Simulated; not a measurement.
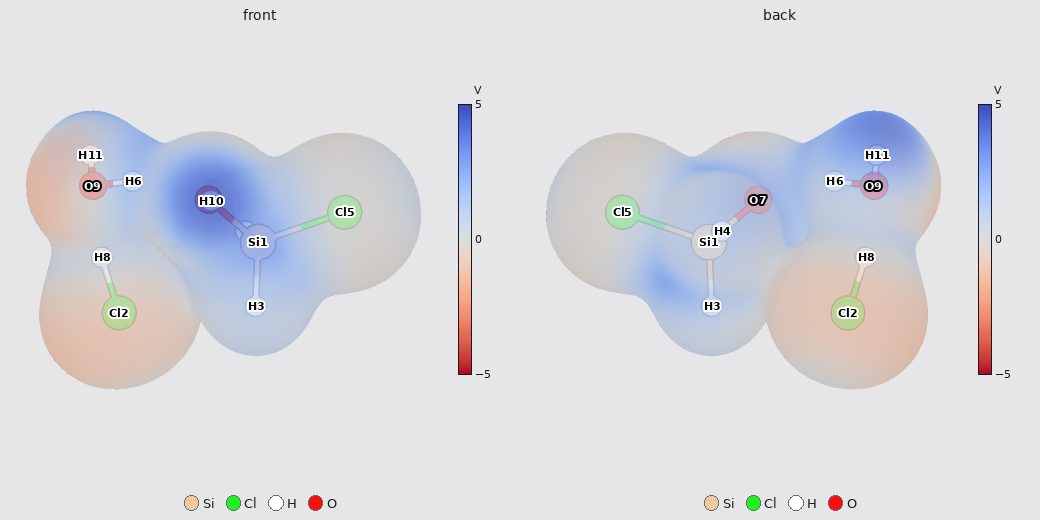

Figure 1: ClH₃OSi···HCl···H₂O. The molecular electrostatic potential painted on the density surface at 0.004 e/bohr³, seen from the front and from behind; the colour scale runs from red (negative) to blue (positive).

The product side of a reaction path; geometry: PBE0-D4/def2-TZVP.

All numbers below come from RKS PBE0-D4/def2-TZVPP.

```xyz
11

Si   -0.1767    1.5888   -0.0722
Cl   -0.3179   -1.2436   -2.3249
H     0.5157    1.8947   -1.3373
H    -1.5237    1.0171   -0.2207
Cl   -0.3191    3.3603    0.9581
H     0.2954   -1.3126    0.8062
O     0.6694    0.5016    0.8442
H    -0.1564   -1.8052   -1.1351
O     0.1037   -2.2059    0.4715
H     1.5777    0.7245    1.0608
H    -0.6679   -2.5196    0.9493
```

Describe the electrostatic potential map.

Answer. The most negative region (about −1.3 V) lies over O9, the most positive (about +4.2 V) over H10. Cl5 shows a σ-hole: about +0.5 V at the tip opposite its bond, against about −0.1 V on its flanks. O9 is a likely acceptor of a hydrogen bond.

Time and hardware: the PBE0-D4/def2-TZVPP run behind this (11 atoms in its input) needed 5.5 s of wall time on 8 threads of Intel Xeon at 2.5 GHz. Launch command: `dft run in.yaml --threads 8 --pin off --events-out ev --progress --plain --max-ram 19148MiB`. The host was shared, and the program was a development build.
